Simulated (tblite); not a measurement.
# Run report: C₂H₁₀OSSi₂, geometry relaxation (part 1 of 2)

System: C₂H₁₀OSSi₂.
Method: GFN2-xTB geometry optimisation, gas phase (tblite 0.8.0).

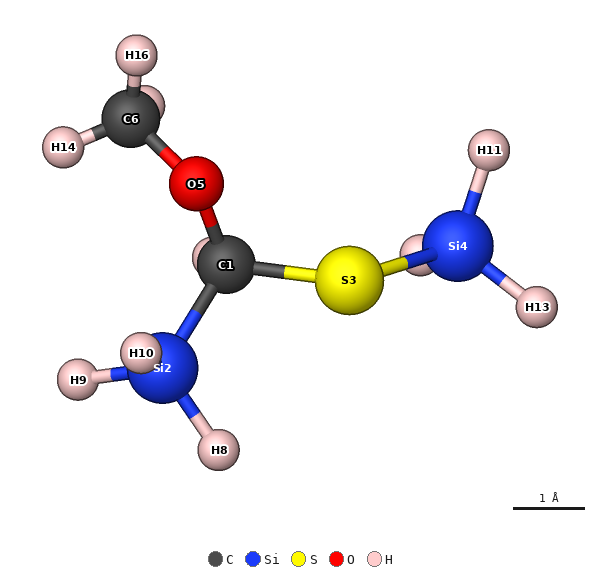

Figure 1. The structure as given in the input (ball-and-stick view, seen at a tilt; atoms are numbered from 1 in the order of the input). Bond lengths as drawn: C–H 1.04 Å, C–O 1.38 to 1.40 Å, C–S 1.78 Å, C–Si 1.84 Å, H–Si 1.41 to 1.44 Å and S–Si 2.17 Å.

Summary

- outcome: converged
- total energy: −548.8822 eV
- hardware: 1 CPU thread, shared host
- wall time: 7.2 s
- peak memory: 0.18 GiB

The input
```
{"job": {"kind": "relax", "xc": "GFN2-xTB", "basis": "xTB"}, "charge": 0, "multiplicity": 1}
C      1.024075     0.369364    -0.295883
Si     1.233352     0.149081    -2.108615
S     -0.707260     0.534040     0.079047
Si    -1.702375    -0.417562     1.751777
O      1.701416     1.498441     0.129377
C      2.963090     1.521723     0.726937
H      1.407559    -0.467669     0.196431
H      0.120865    -0.541197    -2.645054
H      2.403798    -0.591974    -2.359093
H      1.349597     1.431946    -2.716745
H     -1.665974     0.449985     2.901200
H     -1.031553    -1.644969     2.079027
H     -3.066139    -0.662997     1.417280
H      3.691102     1.347221    -0.001381
H      3.026011     0.750223     1.421384
H      3.110110     2.436928     1.207855
```

The first line tells a small driver script what to run in tblite; the rest is the geometry in Å.

Command:
```bash
OMP_NUM_THREADS=1 python <driver script> task.json out
```

Log
```
step      E/eV     max force
  0    -547.69590    2.564
  1    -548.09284    1.369
  2    -548.26358    0.508
  3    -548.29031    0.468
  4    -548.31397    0.466
  5    -548.32848    0.392
  6    -548.34046    0.266
  7    -548.35335    0.361
  8    -548.36934    0.468
  9    -548.38572    0.406
 10    -548.40170    0.380
 11    -548.41776    0.294
 12    -548.43171    0.314
 13    -548.44192    0.304
 14    -548.45078    0.267
 15    -548.46110    0.298
 16    -548.47390    0.348
 17    -548.48736    0.295
 18    -548.49945    0.328
 19    -548.51053    0.316
 20    -548.52027    0.255
 21    -548.52842    0.263
 22    -548.53545    0.187
 23    -548.54232    0.232
 24    -548.55012    0.282
 25    -548.55839    0.264
 26    -548.56515    0.218
 27    -548.56917    0.123
 28    -548.57155    0.129
 29    -548.57378    0.118
 30    -548.57586    0.108
 31    -548.57745    0.104
 32    -548.57870    0.114
 33    -548.58003    0.110
 34    -548.58150    0.119
 35    -548.58277    0.097
 36    -548.58368    0.107
 37    -548.58451    0.095
 38    -548.58568    0.091
 39    -548.58733    0.128
 40    -548.58909    0.110
 41    -548.59048    0.093
 42    -548.59165    0.089
 43    -548.59305    0.110
 44    -548.59509    0.125
 45    -548.59770    0.120
 46    -548.60031    0.114
 47    -548.60232    0.098
 48    -548.60387    0.092
 49    -548.60533    0.101
 50    -548.60700    0.102
 51    -548.60882    0.090
 52    -548.61085    0.103
 53    -548.61292    0.103
 54    -548.61519    0.112
 55    -548.61798    0.138
 56    -548.62190    0.161
 57    -548.62702    0.223
 58    -548.63312    0.262
 59    -548.63695    0.181
 60    -548.64267    0.183
 61    -548.64716    0.192
 62    -548.65537    0.166
 63    -548.65898    0.154
 64    -548.66308    0.129
 65    -548.66539    0.113
 66    -548.66784    0.100
 67    -548.66984    0.119
 68    -548.67115    0.130
 69    -548.67248    0.078
 70    -548.67346    0.073
 71    -548.67458    0.073
 72    -548.67547    0.085
 73    -548.67636    0.060
 74    -548.67685    0.053
 75    -548.67726    0.038
 76    -548.67767    0.055
 77    -548.67807    0.052
 78    -548.67839    0.038
 79    -548.67866    0.037
 80    -548.67895    0.043
 81    -548.67929    0.055
 82    -548.67963    0.055
 83    -548.67992    0.045
 84    -548.68019    0.038
 85    -548.68055    0.064
 86    -548.68111    0.082
 87    -548.68193    0.078
 88    -548.68293    0.064
 89    -548.68398    0.081
 90    -548.68516    0.107
 91    -548.68692    0.161
 92    -548.68874    0.190
 93    -548.69267    0.206
 94    -548.69804    0.180
 95    -548.70502    0.255
 96    -548.70931    0.241
 97    -548.71262    0.198
 98    -548.71746    0.204
 99    -548.72130    0.178
100    -548.72570    0.176
101    -548.72943    0.146
102    -548.73453    0.162
103    -548.74040    0.115
104    -548.74369    0.094
105    -548.74524    0.115
106    -548.74659    0.095
107    -548.74796    0.070
108    -548.74931    0.084
109    -548.75121    0.114
110    -548.75318    0.126
111    -548.75543    0.133
112    -548.75768    0.120
113    -548.75980    0.125
114    -548.76147    0.104
115    -548.76267    0.090
116    -548.76356    0.086
117    -548.76442    0.097
118    -548.76550    0.081
119    -548.76655    0.083
120    -548.76734    0.073
121    -548.76809    0.061
122    -548.76882    0.063
123    -548.76943    0.050
124    -548.76993    0.052
125    -548.77040    0.068
126    -548.77087    0.060
127    -548.77121    0.041
128    -548.77144    0.036
129    -548.77164    0.035
130    -548.77194    0.057
131    -548.77239    0.075
132    -548.77288    0.067
133    -548.77326    0.053
134    -548.77347    0.033
135    -548.77360    0.033
136    -548.77372    0.029
137    -548.77390    0.029
138    -548.77402    0.028
139    -548.77415    0.026
140    -548.77428    0.024
141    -548.77444    0.030
142    -548.77460    0.030
143    -548.77477    0.032
144    -548.77495    0.033
145    -548.77518    0.037
146    -548.77548    0.055
147    -548.77582    0.069
148    -548.77621    0.066
149    -548.77667    0.056
150    -548.77724    0.065
151    -548.77782    0.052
152    -548.77827    0.043
153    -548.77858    0.041
154    -548.77892    0.054
155    -548.77934    0.080
156    -548.77977    0.098
157    -548.78042    0.079
158    -548.78102    0.062
159    -548.78132    0.037
160    -548.78147    0.036
161    -548.78161    0.028
162    -548.78170    0.023
163    -548.78177    0.027
164    -548.78183    0.026
165    -548.78191    0.018
166    -548.78197    0.018
167    -548.78203    0.018
168    -548.78208    0.016
169    -548.78212    0.019
170    -548.78216    0.019
171    -548.78222    0.018
172    -548.78229    0.021
173    -548.78237    0.022
174    -548.78245    0.032
175    -548.78254    0.027
176    -548.78264    0.023
177    -548.78283    0.030
178    -548.78296    0.027
179    -548.78318    0.033
180    -548.78339    0.036
181    -548.78368    0.054
182    -548.78326    0.117
183    -548.78434    0.054
184    -548.78476    0.046
185    -548.78554    0.124
186    -548.78622    0.042
187    -548.78663    0.035
188    -548.78650    0.147
189    -548.78746    0.030
190    -548.78768    0.028
191    -548.78800    0.035
192    -548.78813    0.035
193    -548.78838    0.030
194    -548.78858    0.026
195    -548.78875    0.026
196    -548.78886    0.027
197    -548.78901    0.035
198    -548.78918    0.035
199    -548.78943    0.042
200    -548.78969    0.039
201    -548.78969    0.039
202    -548.79437    0.053
203    -548.79622    0.140
204    -548.79956    0.163
205    -548.80316    0.193
206    -548.80701    0.240
207    -548.81453    0.263
208    -548.82482    0.385
209    -548.75282    1.085
210    -548.79435    0.785
211    -548.83885    0.250
212    -548.84173    0.408
213    -548.84818    0.425
214    -548.85408    0.237
215    -548.85629    0.337
216    -548.86170    0.299
217    -548.86275    0.318
218    -548.86613    0.249
219    -548.86741    0.355
220    -548.87523    0.125
221    -548.87473    0.278
222    -548.87836    0.099
223    -548.87713    0.182
224    -548.88027    0.090
225    -548.88034    0.107
226    -548.88150    0.029
227    -548.88164    0.043
228    -548.88198    0.024
229    -548.88200    0.040
230    -548.88215    0.024
231    -548.88215    0.023
232    -548.88222    0.014
233    -548.88223    0.009
234    -548.88225    0.005
```

Trajectory as extended XYZ (Å, eV, eV/Å), 27 frames, from step=0 to step=234
```
16
Properties=species:S:1:pos:R:3:forces:R:3 step=0 energy=-547.69590
C     1.0241    0.3694   -0.2959    0.7070   0.0850   1.0030
Si    1.2334    0.1491   -2.1086   -0.3310   0.4530  -1.3590
S    -0.7073    0.5340    0.0790   -1.8040   0.4670  -0.1300
Si   -1.7024   -0.4176    1.7518    0.8180   0.1480   0.1100
O     1.7014    1.4984    0.1294   -0.7850   2.4380  -0.1240
C     2.9631    1.5217    0.7269   -1.2080  -1.0040  -0.6780
H     1.4076   -0.4677    0.1964    0.5330  -1.7230   1.1600
H     0.1209   -0.5412   -2.6451   -0.8150  -0.5930  -0.3490
H     2.4038   -0.5920   -2.3591    1.1920  -0.7200  -0.1320
H     1.3496    1.4319   -2.7167    0.0640   0.7510  -0.2400
H    -1.6660    0.4500    2.9012    0.0990   0.3150   0.2990
H    -1.0316   -1.6450    2.0790    0.3000  -0.4120   0.0160
H    -3.0661   -0.6630    1.4173   -0.4990  -0.0240  -0.4410
H     3.6911    1.3472   -0.0014    1.5050  -0.0960  -1.3340
H     3.0260    0.7502    1.4214    0.2410  -1.5950   1.6650
H     3.1101    2.4369    1.2079   -0.0170   1.5110   0.5350
16
Properties=species:S:1:pos:R:3:forces:R:3 step=9 energy=-548.38572
C     1.0125    0.3642   -0.2615    0.0390   0.1470   0.2770
Si    1.2297    0.1539   -2.1722    0.0300  -0.0350   0.2230
S    -0.8073    0.5536    0.0114   -0.1430   0.0050  -0.0820
Si   -1.6215   -0.4012    1.7712    0.0510   0.0440  -0.1020
O     1.6170    1.5542    0.1973   -0.0010   0.3970  -0.0840
C     2.9165    1.4733    0.7222   -0.0450   0.0270   0.0050
H     1.3647   -0.4485    0.3762   -0.0780  -0.3710  -0.1130
H     0.0856   -0.5954   -2.6792    0.0330  -0.0030  -0.0130
H     2.4629   -0.6143   -2.3731    0.0470   0.0070  -0.0070
H     1.3480    1.4949   -2.7345   -0.0260  -0.0340   0.0360
H    -1.6022    0.4896    2.9303    0.1250  -0.0420  -0.0610
H    -0.9469   -1.6667    2.0428    0.1060   0.0900  -0.0380
H    -2.9931   -0.6323    1.3324    0.0910   0.0280   0.0080
H     3.6854    1.3191   -0.0460   -0.1590  -0.1200  -0.0930
H     2.9991    0.6787    1.4715    0.0020  -0.0560   0.0350
H     3.1073    2.4396    1.1947   -0.0720  -0.0840   0.0100
16
Properties=species:S:1:pos:R:3:forces:R:3 step=18 energy=-548.49945
C     0.9311    0.3966   -0.2133    0.0770   0.1080   0.0410
Si    1.2668    0.1378   -2.0904    0.0310   0.0450  -0.0780
S    -0.8826    0.6005   -0.1111    0.0320  -0.0550   0.1020
Si   -1.5200   -0.3558    1.7052   -0.0210   0.0210  -0.0030
O     1.5034    1.5762    0.3207   -0.0370   0.1360  -0.0810
C     2.8407    1.4453    0.7280   -0.1740  -0.1210   0.0120
H     1.2177   -0.4603    0.4079   -0.0700  -0.0800   0.0300
H     0.1578   -0.6224   -2.6481   -0.0120  -0.1000   0.0170
H     2.5170   -0.5914   -2.3259    0.0360   0.0150   0.1180
H     1.3175    1.4719   -2.6588    0.0500   0.1440  -0.0550
H    -1.3912    0.5015    2.8852    0.0090   0.0010  -0.1330
H    -0.7385   -1.5740    1.9431   -0.0370   0.1070  -0.1400
H    -2.8967   -0.6026    1.2991    0.0380  -0.0520   0.1880
H     3.4982    1.2092   -0.1224   -0.0470   0.0990   0.1300
H     2.9055    0.6376    1.4665    0.2200  -0.0480   0.0740
H     3.1310    2.3925    1.1979   -0.0970  -0.2210  -0.2230
16
Properties=species:S:1:pos:R:3:forces:R:3 step=27 energy=-548.56917
C     0.8599    0.4126   -0.2159    0.0110   0.0180   0.0560
Si    1.2942    0.1798   -2.0690    0.0290  -0.0310  -0.0320
S    -0.9512    0.6355   -0.1780    0.0030   0.0020   0.0230
Si   -1.4789   -0.3172    1.6639   -0.0210  -0.0060   0.0420
O     1.4339    1.5478    0.3926   -0.0690   0.0540   0.0790
C     2.7835    1.3840    0.7326   -0.0660   0.0190  -0.0510
H     1.1001   -0.4734    0.3857   -0.0460  -0.0940  -0.0080
H     0.2469   -0.6846   -2.5976    0.0020   0.0090  -0.0960
H     2.5699   -0.5366   -2.1800    0.0590   0.0620   0.0090
H     1.3441    1.5172   -2.6457    0.0090  -0.0390  -0.0350
H    -1.2490    0.5649    2.8017   -0.0020   0.0230  -0.0100
H    -0.6126   -1.4900    1.7689   -0.0490  -0.0180   0.0000
H    -2.8792   -0.6472    1.4558    0.0420   0.0060   0.0570
H     3.3766    1.1420   -0.1573    0.0890   0.0270   0.0450
H     2.9213    0.5854    1.4786   -0.0420   0.0800  -0.0670
H     3.0980    2.3423    1.1474    0.0510  -0.1110  -0.0120
16
Properties=species:S:1:pos:R:3:forces:R:3 step=36 energy=-548.58368
C     0.8372    0.4067   -0.2161    0.0170   0.0140  -0.0010
Si    1.3082    0.1802   -2.0665    0.0230   0.0110  -0.0280
S    -0.9748    0.6344   -0.1772    0.0180  -0.0020  -0.0250
Si   -1.4745   -0.3071    1.6796   -0.0210  -0.0040   0.0170
O     1.4132    1.5345    0.4104   -0.0150   0.0150   0.0120
C     2.7702    1.3757    0.7278   -0.0240  -0.0120  -0.0350
H     1.0573   -0.4962    0.3720    0.0280   0.0040  -0.0060
H     0.2878   -0.6835   -2.6492    0.0360  -0.0140  -0.0150
H     2.6174   -0.4813   -2.1400   -0.0020   0.0060   0.0090
H     1.3573    1.5029   -2.6737   -0.0060   0.0250   0.0030
H    -1.2231    0.5994    2.7918    0.0320  -0.0120   0.0150
H    -0.6272   -1.4958    1.7458   -0.0060   0.0000   0.0560
H    -2.8760   -0.6548    1.5335   -0.0160   0.0330   0.0050
H     3.3656    1.1493   -0.1644   -0.0010  -0.0390   0.0030
H     2.9104    0.5731    1.4661    0.0210   0.0310  -0.0430
H     3.1088    2.3249    1.1437   -0.0860  -0.0560   0.0320
16
Properties=species:S:1:pos:R:3:forces:R:3 step=45 energy=-548.59770
C     0.8096    0.3895   -0.2388    0.0900   0.0070  -0.0090
Si    1.3426    0.2035   -2.0799    0.0410  -0.0360  -0.0920
S    -1.0020    0.5876   -0.1870    0.0220  -0.0230  -0.0910
Si   -1.4688   -0.2864    1.7081   -0.0500  -0.0370   0.0850
O     1.3710    1.5091    0.4145    0.0290   0.0470  -0.0140
C     2.7322    1.3547    0.7153   -0.0140  -0.0220   0.0160
H     1.0527   -0.5142    0.3378   -0.0290  -0.0850  -0.0190
H     0.3985   -0.7013   -2.7309    0.0260   0.0230   0.0570
H     2.6825   -0.4142   -2.1000   -0.1020   0.0630  -0.0040
H     1.3605    1.5282   -2.6935    0.0040  -0.0340   0.0660
H    -1.1411    0.6146    2.8026    0.0110   0.0710   0.0130
H    -0.6626   -1.4975    1.8226    0.0210  -0.0460  -0.0270
H    -2.8868   -0.5842    1.6078    0.0160   0.0420   0.0030
H     3.3280    1.1565   -0.1853   -0.0370   0.0740   0.0350
H     2.8887    0.5246    1.4192   -0.0080   0.0370   0.0020
H     3.0526    2.2921    1.1712   -0.0210  -0.0830  -0.0220
16
Properties=species:S:1:pos:R:3:forces:R:3 step=54 energy=-548.61519
C     0.7989    0.3374   -0.2767    0.0430  -0.0110   0.0080
Si    1.3716    0.2264   -2.1094    0.0350  -0.0500  -0.0120
S    -1.0151    0.4576   -0.2208   -0.0350   0.0490  -0.0780
Si   -1.4390   -0.2594    1.7532   -0.0560   0.0010   0.0160
O     1.3177    1.4620    0.4061    0.0020  -0.0310   0.0520
C     2.6801    1.3340    0.7124   -0.0130  -0.0100   0.0430
H     1.0584   -0.5804    0.2714    0.0590  -0.0130   0.0270
H     0.5031   -0.7368   -2.7805    0.0080   0.0820   0.0070
H     2.7395   -0.3199   -2.0898   -0.0460   0.0310  -0.0490
H     1.3592    1.5790   -2.6596   -0.0370  -0.0750   0.0100
H    -1.0397    0.6875    2.7893    0.0380  -0.0060  -0.0770
H    -0.7050   -1.5181    1.8913   -0.0220   0.0420   0.0130
H    -2.8803   -0.4389    1.6865    0.0450  -0.0120   0.0420
H     3.2836    1.2184   -0.1976   -0.0050   0.0170   0.1110
H     2.8491    0.4708    1.3715    0.0440  -0.0100  -0.0610
H     2.9755    2.2428    1.2361   -0.0620  -0.0030  -0.0500
16
Properties=species:S:1:pos:R:3:forces:R:3 step=63 energy=-548.65898
C     0.8046    0.1783   -0.3115    0.0310  -0.0180  -0.0300
Si    1.4211    0.2381   -2.1265    0.0480  -0.0370  -0.0990
S    -1.0115    0.1979   -0.3385   -0.0230  -0.0340  -0.0160
Si   -1.3573   -0.1620    1.7437   -0.0690  -0.0350   0.1330
O     1.1946    1.2921    0.4607    0.0250   0.0300   0.0080
C     2.5606    1.2884    0.7609    0.0370   0.0750   0.0690
H     1.1259   -0.7417    0.2002   -0.0660  -0.0690  -0.0050
H     0.6159   -0.7346   -2.8548    0.0170   0.0310  -0.0370
H     2.8399   -0.1506   -2.1970   -0.0860  -0.0080   0.0500
H     1.2675    1.6210   -2.5557   -0.0360   0.0270  -0.0560
H    -0.7514    0.8614    2.5864    0.0400  -0.0240  -0.0840
H    -0.7860   -1.4855    2.0154   -0.0140   0.0980   0.0080
H    -2.8071   -0.1418    1.8505    0.0310  -0.0300  -0.0370
H     3.1807    1.3866   -0.1396   -0.0570  -0.0480   0.0340
H     2.8328    0.3627    1.2875    0.0810   0.0760  -0.0060
H     2.7274    2.1521    1.4018    0.0420  -0.0340   0.0670
16
Properties=species:S:1:pos:R:3:forces:R:3 step=72 energy=-548.67547
C     0.8147    0.1269   -0.3261    0.0370   0.0070  -0.0100
Si    1.4180    0.2496   -2.1488    0.0030  -0.0350   0.0090
S    -1.0052    0.0924   -0.3511    0.0050   0.0330  -0.0560
Si   -1.3476   -0.1354    1.7509    0.0090  -0.0110   0.0840
O     1.1763    1.2332    0.4784    0.0040  -0.0350   0.0330
C     2.5411    1.2855    0.7930    0.0110   0.0010   0.0080
H     1.1403   -0.8048    0.1631    0.0300   0.0110  -0.0290
H     0.6478   -0.7195   -2.9162   -0.0250   0.0080  -0.0160
H     2.8388   -0.1186   -2.2188   -0.0130   0.0200   0.0460
H     1.2187    1.6332   -2.5604   -0.0100   0.0110  -0.0150
H    -0.6590    0.9071    2.4969   -0.0290  -0.0040  -0.0240
H    -0.8260   -1.4584    2.0988    0.0030   0.0320   0.0170
H    -2.7936   -0.0603    1.8641    0.0180  -0.0070  -0.0190
H     3.1547    1.4524   -0.1000   -0.0120   0.0000   0.0030
H     2.8721    0.3577    1.2782   -0.0110   0.0090   0.0000
H     2.6666    2.1215    1.4815   -0.0210  -0.0380  -0.0310
16
Properties=species:S:1:pos:R:3:forces:R:3 step=81 energy=-548.67929
C     0.8174    0.1106   -0.3341    0.0180   0.0110  -0.0050
Si    1.4113    0.2570   -2.1560    0.0090  -0.0060   0.0120
S    -1.0007    0.0713   -0.3557   -0.0140  -0.0090  -0.0240
Si   -1.3352   -0.1233    1.7526    0.0140  -0.0090   0.0520
O     1.1688    1.1996    0.4973   -0.0080  -0.0180   0.0030
C     2.5344    1.2741    0.8022   -0.0060   0.0010  -0.0050
H     1.1563   -0.8299    0.1283   -0.0090   0.0060   0.0080
H     0.6481   -0.7129   -2.9319    0.0130   0.0230   0.0030
H     2.8361   -0.0962   -2.1851    0.0100   0.0060  -0.0240
H     1.2038    1.6395   -2.5705   -0.0060  -0.0060  -0.0030
H    -0.6516    0.9409    2.4701   -0.0300  -0.0090  -0.0010
H    -0.8179   -1.4408    2.1295    0.0070   0.0540   0.0030
H    -2.7809   -0.0463    1.8578   -0.0070  -0.0110  -0.0060
H     3.1363    1.4641   -0.0930    0.0110  -0.0070  -0.0140
H     2.8852    0.3485    1.2762    0.0040   0.0000  -0.0010
H     2.6462    2.1064    1.4960   -0.0070  -0.0240   0.0020
16
Properties=species:S:1:pos:R:3:forces:R:3 step=90 energy=-548.68516
C     0.8212    0.0447   -0.3535    0.0380   0.0180   0.0110
Si    1.4288    0.2889   -2.1613   -0.0580  -0.0280   0.0260
S    -0.9952   -0.0354   -0.3603    0.0000   0.0360  -0.1000
Si   -1.3106   -0.0624    1.7594    0.0340  -0.0100   0.0600
O     1.1410    1.0977    0.5336   -0.0070  -0.0090  -0.0020
C     2.5070    1.2269    0.8145   -0.0180   0.0070   0.0310
H     1.1799   -0.9115    0.0611    0.0090   0.0210   0.0180
H     0.6762   -0.6726   -2.9513    0.0200  -0.0560  -0.0720
H     2.8662   -0.0163   -2.1965   -0.0420   0.0170  -0.0260
H     1.1577    1.6633   -2.5656    0.0280   0.0190   0.0490
H    -0.6880    1.0670    2.4290   -0.0310   0.0220  -0.0280
H    -0.7429   -1.3277    2.2258   -0.0030   0.0290   0.0180
H    -2.7590   -0.0217    1.8384   -0.0310  -0.0420   0.0130
H     3.0813    1.4912   -0.0807   -0.0040  -0.0260   0.0150
H     2.9095    0.3018    1.2448    0.0350  -0.0220  -0.0350
H     2.5846    2.0288    1.5460    0.0290   0.0240   0.0200
```

Hardware used: one thread of Arm Neoverse V1. The machine was shared with other jobs.
